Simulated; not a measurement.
# Bond angles in amorphous ZrO₂

Amorphous ZrO₂ at 5.36 g/cm³. The cell comes from a melt at 5000 K, run with the pair potential of Pedone and co-workers (2006) and cooled to 300 K at 50 K/ps. After that the atoms were relaxed with PBE in the fixed cell. The density is an input, not a result. At this density PBE finds a pressure of 1.6 GPa: the cell would rather grow.

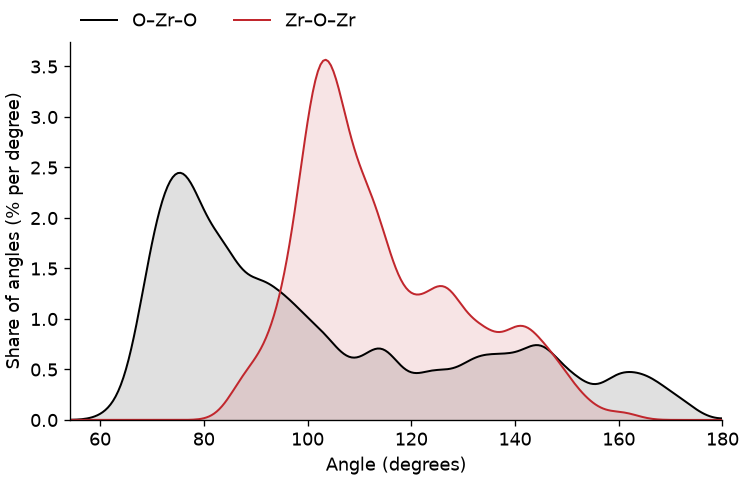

The O–Zr–O angles average 102.5° with a standard deviation of 29.5°; 15 of the 28 Zr atoms have six neighbours, 12 seven and 1 five, counted to 2.7 Å. The Zr–O–Zr angles average 114.4° with a standard deviation of 16.1°. The curves are smoothed by 3°.

Unless a measurement is named, the values are calculated.

Run time: 55 s on 4 threads of AMD EPYC 9R14 (Zen 4), shared host (relaxation of atoms, PBE, ZrO2, 84 atoms, k-mesh 1×1×1, cutoff 420 eV).
